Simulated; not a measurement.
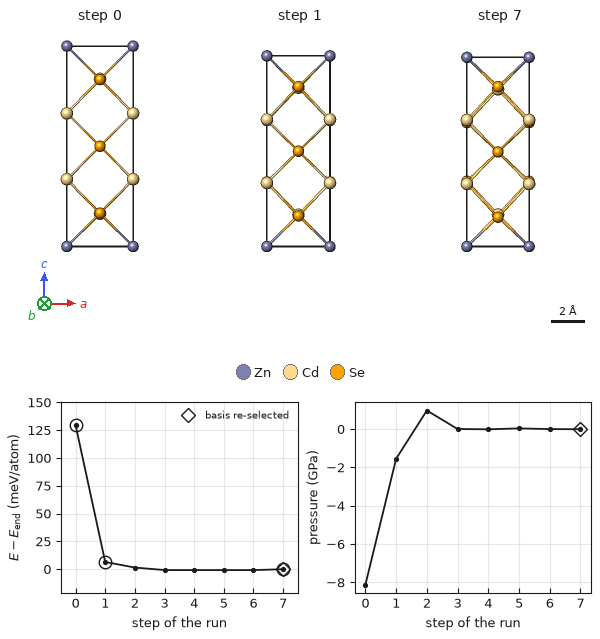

Frames of a relaxation of solid ZnCd$_{2}$Se$_{3}$ (built on the NaPr2Se3-71 type type), marked on the history of the run. The picture is a ball-and-stick view of the conventional cell (2 times the calculation's cell), seen along the b axis. Lengths and directions refer to the drawn axes.

Level of theory: DFT, PBEsol, plane waves, PAW.

The input:
```yaml
crystal:
  lattice:
    - [-2.05605417, 2.91147392, 6.2299113]
    - [2.05605417, -2.91147392, 6.2299113]
    - [2.05605417, 2.91147392, -6.2299113]
  atoms:
    - { symbol: Zn, position: [0.0, 0.0, 0.0] }
    - { symbol: Cd, position: [0.66414426, 0.66414426, 0.0] }
    - { symbol: Cd, position: [0.33585574, 0.33585574, 0.0] }
    - { symbol: Se, position: [0.5, 0.0, 0.5] }
    - { symbol: Se, position: [0.16675615, 0.66675615, 0.5] }
    - { symbol: Se, position: [0.83324385, 0.33324385, 0.5] }
kpoints:
  mp_grid: { grid: [6, 6, 6] }
hamiltonian:
  xc: pbesol
scf:
  occupations: { method: fermi_dirac, width: 0.03 }
relax:
  f_tol: 0.01
  cell: {}
  max_steps: 120
```

Run as
```bash
dft run input.yaml --threads 2 --pin off --max-ram 2211MiB --backend cpu --events-out ev --progress --plain --runs-dir out
```

Question: What happens along the run?

Answer: Over 6 accepted moves (7 points after the start) the energy falls by 130 meV per atom. Largest force component: 0.4 eV/Å at the start, 0.001 eV/Å at the end. Pressure: −8.11 GPa at the start and −0.01 GPa at the end. The SCF was repeated once at an unchanged geometry on a basis and grid sized afresh for the cell, which shifted the energy by 0.8 meV per atom at most. The largest moves relative to the cell, 0.14 Å, are those of Se5 and Se6. Se6 goes along +c. Largest moves by element: Se 0.14 Å, Cd 0.06 Å. Zn stays in place. The drawn cell changes as follows: a 4.112 → 3.866 Å (−6.0 %), b 5.823 → 5.536 Å (−4.9 %), c 12.460 → 11.759 Å (−5.6 %); the volume changes by −15.6 %. Near-neighbour distances that change, for instance: Zn1–Se5 2.923 → 2.655 Å, Zn1–Se4 2.911 → 2.768 Å, Cd2–Se5 2.912 → 2.773 Å, Cd2–Se4 2.900 → 2.774 Å. Among the angles between lasting bonds that change: Se6–Cd3–Se6 178.7° → 173.0°, Cd3–Se6–Cd3 178.7° → 173.0°, Zn1–Se6–Zn1 89.4° → 93.5°. The space group stays Immm (No. 71). The run took 92 s on 2 threads of Arm Neoverse V2 (shared host), peak memory 0.65 GiB. Energy changes below include the shifts from bases selected anew. From step 0 to 1: Se atoms move most (0.07 Å), volume −13.6 %, energy −123 meV per atom. From step 1 to 7: Se atoms move most (0.07 Å), volume −2.4 %, energy −6.5 meV per atom.

| step | E − E(0), meV/atom | largest force component, eV/Å | pressure, GPa | volume, Å³/atom | note |
| --- | --- | --- | --- | --- | --- |
| 0 | 0.00 | 0.3960 | -8.11 | 24.862 |  |
| 1 | -123.21 | 0.3372 | -1.54 | 21.491 |  |
| 2 | -128.21 | 0.2304 | 0.97 | 20.707 |  |
| 3 | -130.46 | 0.0064 | 0.01 | 20.974 |  |
| 4 | -130.51 | 0.0005 | -0.01 | 20.979 |  |
| 5 | -130.52 | 0.0080 | 0.04 | 20.965 |  |
| 6 | -130.52 | 0.0009 | 0.00 | 20.976 |  |
| 7 | -129.72 | 0.0010 | -0.01 | 20.976 | same geometry, new basis |
